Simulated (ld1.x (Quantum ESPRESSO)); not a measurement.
# Gallium: generating and testing a TM potential

Aim: build the potential from the settings below, then test how well it stands in for the atom: other configurations, scattering, ghost states and the plane-wave cutoff that it needs.

Method: ld1.x (Quantum ESPRESSO) 7.5, PBEsol, scalar-relativistic.

### 1 The design

Typed settings, in words:

```json
{
  "element": "gallium (Ga, Z = 31)",
  "type": "norm-conserving Troullier–Martins (Kleinman–Bylander form)",
  "frozen core": "[Ar]",
  "valence charge": "13",
  "reference configuration": "3d10 4s1 4p0 (charge +2)",
  "partial waves": "4s (bound): rc 1.90 bohr; 4p (bound, empty): rc 2.35 bohr; 3d (bound): rc 0.60 bohr",
  "local potential": "the d channel",
  "core correction": "not asked for"
}
```

An earlier all-electron run gives the scale for the radii.

All-electron outer shells of the reference configuration (PBEsol, scalar-relativistic, ld1.x):

| shell | level (eV) | outermost node (bohr) | outermost maximum (bohr) |
| --- | --- | --- | --- |
| 3p | -119.04 | 0.24 | 0.56 |
| 3d | -39.39 | – | 0.53 |
| 4s | -26.03 | 0.80 | 1.78 |
| 4p | -17.65 | 0.86 | 2.12 |
| 4f | -3.85 | – | 6.22 |

### 2 Generating the potential

Ga.in

```
 &input
   title='Ga', zed=31., rel=1, dft='PBESOL', iswitch=3,
   config='[Ar] 3d10 4s1 4p0',
   nld=3, rlderiv=2.55, eminld=-5.0, emaxld=5.0, deld=0.02
 /
 &inputp
   pseudotype=2, tm=.true., lloc=2,
   nlcc=.false.,
   file_pseudopw='Ga.UPF', file_wfcaegen='ae.wfc', file_wfcncgen='nc.wfc', file_beta='beta', file_chi='chi'
 /
3
4S  1  0   1.00   0.00  1.90  1.90  0.0
4P  2  1   0.00   0.00  2.35  2.35  0.0
3D  3  2  10.00   0.00  0.60  0.60  0.0
 &test
   configts(1)='3d10 4s1 4p0'
 /
```

Launch:

```
$ ld1.x < Ga.in > Ga.out
```

The output, Ga.out (without the banner and most projector matrices):

```text
     Program LD1 v.7.5
     --------------------------- All-electron run ----------------------------

     Ga
     scalar relativistic calculation

     atomic number is 31.00
     dft =PBESOL   lsd =0 sic =0 latt =0  beta=0.20 tr2=1.0E-14
     Exchange-correlation= PBESOL
                           (   1   4  10   8   0   0   0)
     mesh =1205 r(mesh) = 101.09016 a.u. xmin = -7.00 dx = 0.01250
     1 Ry =  13.60569312 eV, c = 137.03599908

     n l     nl                  e(Ry)          e(Ha)          e(eV)
     1 0     1S 1( 2.00)      -752.7520      -376.3760    -10241.7130
     2 0     2S 1( 2.00)       -94.1844       -47.0922     -1281.4441
     2 1     2P 1( 6.00)       -82.2079       -41.1040     -1118.4958
     3 0     3S 1( 2.00)       -12.3576        -6.1788      -168.1337
     3 1     3P 1( 6.00)        -8.7494        -4.3747      -119.0423
     3 2     3D 1(10.00)        -2.8949        -1.4474       -39.3869
     4 0     4S 1( 1.00)        -1.9133        -0.9566       -26.0317
     4 1     4P 1( 0.00)        -1.2974        -0.6487       -17.6518

     final scf error:  9.5E-15 reached in  32 iterations

     Etot =   -3882.949002 Ry,   -1941.474501 Ha,  -52830.212540 eV

     Ekin =    3948.660095 Ry,    1974.330048 Ha,   53724.257504 eV
     Encl =   -9318.110718 Ry,   -4659.055359 Ha, -126779.354921 eV
     Eh   =    1633.509839 Ry,     816.754920 Ha,   22225.033589 eV
     Exc  =    -147.008219 Ry,     -73.504109 Ha,   -2000.148711 eV

     normalization and overlap integrals

     s(1S/1S) =  1.000000  <r> =   0.0486  <r2> =    0.0032  r(max) =   0.0319
     s(2S/2S) =  1.000000  <r> =   0.2180  <r2> =    0.0560  r(max) =   0.1833
     s(2P/2P) =  1.000000  <r> =   0.1908  <r2> =    0.0446  r(max) =   0.1464
     s(3S/3S) =  1.000000  <r> =   0.6525  <r2> =    0.4917  r(max) =   0.5647
     s(3P/3P) =  1.000000  <r> =   0.6795  <r2> =    0.5447  r(max) =   0.5647
     s(3D/3D) =  1.000000  <r> =   0.7980  <r2> =    0.8242  r(max) =   0.5305
     s(4S/4S) =  1.000000  <r> =   2.0699  <r2> =    4.8793  r(max) =   1.7834
     s(4P/4P) =  1.000000  <r> =   2.5071  <r2> =    7.2030  r(max) =   2.1244

     ------------------------ End of All-electron run ------------------------

     --------------------- Generating NC pseudopotential ---------------------

      Generating local pot.: lloc=2, matching radius rcloc =   0.6000

      Wfc   4S  rcut= 1.898  Using Troullier-Martins method

      Wfc   4P  rcut= 2.377  Using Troullier-Martins method

     ------------------- End of pseudopotential generation -------------------

     [... the all-electron block is printed once more ...]


     Computing logarithmic derivative in   2.54666
     Message from routine run_pseudo:
     Warning: convergence not achieved
     Computing logarithmic derivative in   2.54666
     Computing the partial wave expansion
     R is outside the sphere for l=    0 j= 0.00
     R is outside the sphere for l=    1 j= 0.00
       no projector for channel:   2

     ---------------------- Testing the pseudopotential ----------------------

     Ga
     scalar relativistic calculation

     atomic number is 31.00   valence charge is 13.00
     dft =PBESOL   lsd =0 sic =0 latt =0  beta=0.20 tr2=1.0E-14
     mesh =1205 r(mesh) = 101.09016 xmin = -7.00 dx = 0.01250

     n l     nl             e AE (Ry)        e PS (Ry)    De AE-PS (Ry)
     3 2     3D   1(10.00)       -2.89489       -2.89455       -0.00033
     1 0     4S   1( 1.00)       -1.91329       -1.91330        0.00001
     2 1     4P   1( 0.00)       -1.29739       -1.29739        0.00000

     eps = 2.9E-12  iter =201

     Etot =   -3882.949002 Ry,   -1941.474501 Ha,  -52830.212540 eV
     Etotps =  -152.415615 Ry,     -76.207807 Ha,   -2073.720079 eV

     Ekin =     252.665369 Ry,     126.332684 Ha,    3437.687471 eV
     Encl =    -514.201472 Ry,    -257.100736 Ha,   -6996.067427 eV
     Ehrt =     127.557563 Ry,      63.778781 Ha,    1735.509051 eV
     Ecxc =     -19.471055 Ry,      -9.735528 Ha,    -264.917204 eV
     Epseu=       1.033981 Ry,       0.516991 Ha,      14.068029 eV

     ---------------------- End of pseudopotential test ----------------------
```

Run time: 2.4 s. Hardware: 1 thread of Neoverse-V2, shared host. (Generation and the later configuration tests together.)

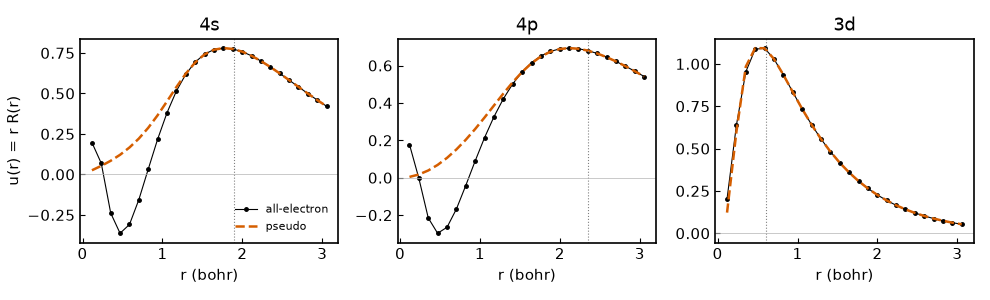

All-electron and pseudo partial waves (4s, 4p, 3d), with the matching radii dotted. The curves join 26 sampled radii, too few to resolve the innermost nodes.

### 3 Testing the new file in other configurations

Ga.test.in

```
 &input
   title='Ga', zed=31., rel=1, dft='PBESOL', iswitch=2,
   config='[Ar] 3d10 4s1 4p0'
 /
 &test
   file_pseudo='Ga.UPF', nconf=8,
   configts(1)='3d10 4s1 4p0',
   configts(2)='3d10 4s2 4p1',
   configts(3)='3d10 4s2 4p0',
   configts(4)='3d10 4s0 4p0',
   configts(5)='3d9 4s0 4p0',
   configts(6)='3d10 4s1 4p2',
   configts(7)='3d10 4s2 4p1.3',
   configts(8)='3d10 4s0 4p3'
 /
```

Launch:

```
$ ld1.x < Ga.test.in > Ga.test.out
```

Ga.test.out, the pseudopotential blocks, each with the warnings that came before it:

```text
     Warning: convergence not achieved
     ---------------------- Testing the pseudopotential ----------------------

     Ga
     scalar relativistic calculation

     atomic number is 31.00   valence charge is 13.00
     dft =PBESOL   lsd =0 sic =0 latt =0  beta=0.20 tr2=1.0E-14
     mesh =1205 r(mesh) = 101.09016 xmin = -7.00 dx = 0.01250

     n l     nl             e AE (Ry)        e PS (Ry)    De AE-PS (Ry)
     3 2     3D   1(10.00)       -2.89489       -2.89455       -0.00033
     1 0     4S   1( 1.00)       -1.91329       -1.91330        0.00001
     2 1     4P   1( 0.00)       -1.29739       -1.29739        0.00000

     eps = 1.2E-11  iter =201

     Etot =   -3882.949002 Ry,   -1941.474501 Ha,  -52830.212540 eV
     Etotps =  -152.415615 Ry,     -76.207807 Ha,   -2073.720079 eV

     Ekin =     252.665369 Ry,     126.332684 Ha,    3437.687471 eV
     Encl =    -514.201472 Ry,    -257.100736 Ha,   -6996.067427 eV
     Ehrt =     127.557563 Ry,      63.778781 Ha,    1735.509051 eV
     Ecxc =     -19.471055 Ry,      -9.735528 Ha,    -264.917204 eV
     Epseu=       1.033981 Ry,       0.516991 Ha,      14.068029 eV

     ---------------------- End of pseudopotential test ----------------------

     BEWARE! Errors in PS-KS equations
     Warning: n=1, l=0 expected 0 nodes, found 1
     Warning: n=2, l=1 expected 0 nodes, found 2
     ---------------------- Testing the pseudopotential ----------------------

     Ga
     [...]
     n l     nl             e AE (Ry)        e PS (Ry)    De AE-PS (Ry)
     3 2     3D   1(10.00)       -1.40837       -3.84317        2.43481  !
     1 0     4S   1( 2.00)       -0.65871       -0.85633        0.19761  !
     2 1     4P   1( 1.00)       -0.18894       -0.32075        0.13181  !

     eps = 2.8E-15  iter = 38

     Etot =   -3884.919876 Ry,   -1942.459938 Ha,  -52857.027641 eV
     Etotps =  -152.163555 Ry,     -76.081778 Ha,   -2070.290638 eV
     dEtot_ae =      -1.970874 Ry
     dEtot_ps =       0.252059 Ry,   Delta E=      -2.222933 Ry

     [...]
     ---------------------- End of pseudopotential test ----------------------

     Warning: convergence not achieved
     ---------------------- Testing the pseudopotential ----------------------

     Ga
     [...]
     n l     nl             e AE (Ry)        e PS (Ry)    De AE-PS (Ry)
     3 2     3D   1(10.00)       -2.01811       -3.38218        1.36407  !
     1 0     4S   1( 2.00)       -1.20258       -2.27707        1.07450  !
     2 1     4P   1( 0.00)       -0.66527       -0.66527        0.00000

     eps = 3.9E+00  iter =201

     Etot =   -3884.502444 Ry,   -1942.251222 Ha,  -52851.348190 eV
     Etotps =  -172.915080 Ry,     -86.457540 Ha,   -2352.629509 eV
     dEtot_ae =      -1.553442 Ry
     dEtot_ps =     -20.499465 Ry,   Delta E=      18.946023 Ry

     [...]
     ---------------------- End of pseudopotential test ----------------------

     ---------------------- Testing the pseudopotential ----------------------

     Ga
     [...]
     n l     nl             e AE (Ry)        e PS (Ry)    De AE-PS (Ry)
     3 2     3D   1(10.00)       -3.85556       -3.84317       -0.01239  !
     1 0     4S   1( 0.00)       -2.66820       -2.66061       -0.00760  !
     2 1     4P   1( 0.00)       -1.97821       -1.97425       -0.00396

     eps = 6.7E-15  iter = 12

     Etot =   -3880.661650 Ry,   -1940.330825 Ha,  -52799.091522 eV
     Etotps =  -150.130152 Ry,     -75.065076 Ha,   -2042.624772 eV
     dEtot_ae =       2.287353 Ry
     dEtot_ps =       2.285463 Ry,   Delta E=       0.001890 Ry

     [...]
     ---------------------- End of pseudopotential test ----------------------

     ---------------------- Testing the pseudopotential ----------------------

     Ga
     [...]
     n l     nl             e AE (Ry)        e PS (Ry)    De AE-PS (Ry)
     3 2     3D   1( 9.00)       -5.56227       -5.58083        0.01857  !
     1 0     4S   1( 0.00)       -3.71857       -3.71857        0.00000
     2 1     4P   1( 0.00)       -2.92276       -2.92276        0.00000

     eps = 5.6E-16  iter = 14

     Etot =   -3875.969108 Ry,   -1937.984554 Ha,  -52735.246241 eV
     Etotps =  -145.436298 Ry,     -72.718149 Ha,   -1978.761633 eV
     dEtot_ae =       6.979894 Ry
     dEtot_ps =       6.979317 Ry,   Delta E=       0.000577 Ry

     [...]
     ---------------------- End of pseudopotential test ----------------------

     BEWARE! Errors in PS-KS equations
     ---------------------- Testing the pseudopotential ----------------------

     Ga
     [...]
     n l     nl             e AE (Ry)        e PS (Ry)    De AE-PS (Ry)
     3 2     3D   1(10.00)       -1.54684       -2.28294        0.73610  !
     1 0     4S   1( 1.00)       -0.73917       -0.73917        0.00000
     2 1     4P   1( 2.00)       -0.24653       -0.79093        0.54440  !

     eps = 3.2E-15  iter = 33

     Etot =   -3884.438386 Ry,   -1942.219193 Ha,  -52850.476640 eV
     Etotps =  -153.606868 Ry,     -76.803434 Ha,   -2089.927901 eV
     dEtot_ae =      -1.489384 Ry
     dEtot_ps =      -1.191253 Ry,   Delta E=      -0.298131 Ry

     [...]
     ---------------------- End of pseudopotential test ----------------------

     BEWARE! Errors in PS-KS equations
     ---------------------- Testing the pseudopotential ----------------------

     Ga
     [...]
     n l     nl             e AE (Ry)        e PS (Ry)    De AE-PS (Ry)
     3 2     3D   1(10.00)       -1.26654       -3.84317        2.57663  !
     1 0     4S   1( 2.00)       -0.52589       -0.68365        0.15777  !
     2 1     4P   1( 1.30)       -0.07414       -0.12644        0.05231  !

     eps = 3.1E-15  iter = 42

     Etot =   -3884.958884 Ry,   -1942.479442 Ha,  -52857.558377 eV
     Etotps =  -151.661832 Ry,     -75.830916 Ha,   -2063.464347 eV
     dEtot_ae =      -2.009882 Ry
     dEtot_ps =       0.753782 Ry,   Delta E=      -2.763664 Ry

     [...]
     ---------------------- End of pseudopotential test ----------------------

     ---------------------- Testing the pseudopotential ----------------------

     Ga
     [...]
     n l     nl             e AE (Ry)        e PS (Ry)    De AE-PS (Ry)
     3 2     3D   1(10.00)       -1.67167       -1.68071        0.00904  !
     1 0     4S   1( 0.00)       -0.80807       -0.80807        0.00000
     2 1     4P   1( 3.00)       -0.29572       -0.29616        0.00043

     eps = 8.1E-15  iter = 14

     Etot =   -3883.935722 Ry,   -1941.967861 Ha,  -52843.637543 eV
     Etotps =  -153.403249 Ry,     -76.701625 Ha,   -2087.157533 eV
     dEtot_ae =      -0.986720 Ry
     dEtot_ps =      -0.987635 Ry,   Delta E=       0.000915 Ry

     [...]
     ---------------------- End of pseudopotential test ----------------------
```

4 tests gave no usable energy difference (3d10 4s2 4p1; 3d10 4s2 4p0; 3d10 4s1 4p2; 3d10 4s2 4p1.3).

Excitation and ionisation energies from 3d10 4s1 4p0, with the error of the potential.

| valence configuration | charge | ΔE all-electron (eV) | error AE − PS (meV) |
| --- | --- | --- | --- |
| 3d10 4s0 4p0 | +3 | 31.121 | +26 |
| 3d9 4s0 4p0 | +4 | 94.966 | +7.9 |
| 3d10 4s0 4p3 | 0 | -13.425 | +12 |

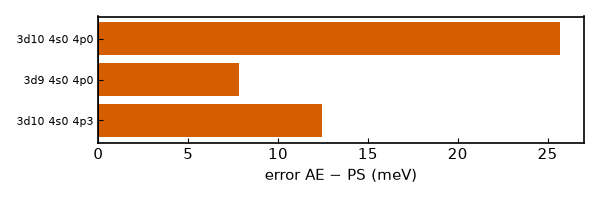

Error of the potential in each test configuration.

### 4 Does it scatter like the atom?

Taken from the files of the generation run. The phase is arctan(r·u′/u) with u = r·R, unwrapped, with energies in Ry. A pole is an energy at which the radial function vanishes at the test radius. The pseudo phase is shifted by a multiple of π to meet the all-electron one at the reference energy. Levels narrower than the energy grid can be missing from the poles. The last column is the largest difference on the grid between −1 and +1 Ry.

```tsv
channel	radius (bohr)	reference (Ry)	poles AE	poles PS	window around the reference with phases within 0.05 rad (Ry)	largest difference near zero (rad)
s	2.55	-1.91	-0.85	-2.45, -0.81	-2.3 to 1.5	0.024
p	2.55	-1.30	0.28	0.22, 4.85	below 1.4	0.026
d	2.55	-2.89	-2.86, 2.32	-2.86, 2.33	the whole range	0.003
```

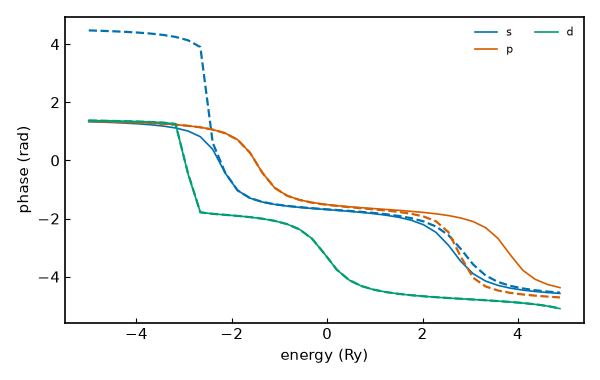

All-electron (solid) and pseudo (dashed) phases against energy.

### 5 Cutoff and ghost test in a Bessel basis

A separate test, outside the generator: the pseudo-atom's Hamiltonian at the reference potential is diagonalised in spherical Bessel functions j_l(qr) that vanish at 20 bohr, with q² up to the cutoff.

Even at 400 Ry an occupied level stays 11 mRy from its reference, so no cutoffs are read. Ghost test: ghost states, bound below the all-electron valence or empty levels of the same l: s at -1030.1 eV, p at -441.6 eV, s at -33.2 eV.

### 6 What came out

```
                                                quantity                                              value
                                                 cutoffs                                     not determined
                                            bound ghosts  s at -1030.06 eV, p at -441.57 eV, s at -33.17 eV
                            largest test error (AE − PS)       +26 meV, for 3d10 4s0 4p0 (4 tests unsolved)
largest phase difference near zero energy, channels read                                          0.026 rad
```

A bound ghost (s, p) makes it unfit for use: electrons can fall into a state that the atom doesn't have. By total energies transferability is fair where solved: the largest error is 26 meV on 31.1 eV, for 3d10 4s0 4p0. Of the tests 4 gave no usable energy difference, which is a warning in itself. Even at 400 Ry an occupied level stays 11 mRy from its reference, so no cutoffs are read. Near zero energy the phases of the channels with partial waves agree within 0.026 rad. The pseudo curves have a pole with no partner nearby in the atom's: s at -2.45 Ry. These are tests on the free atom; a crystal test is still owed.
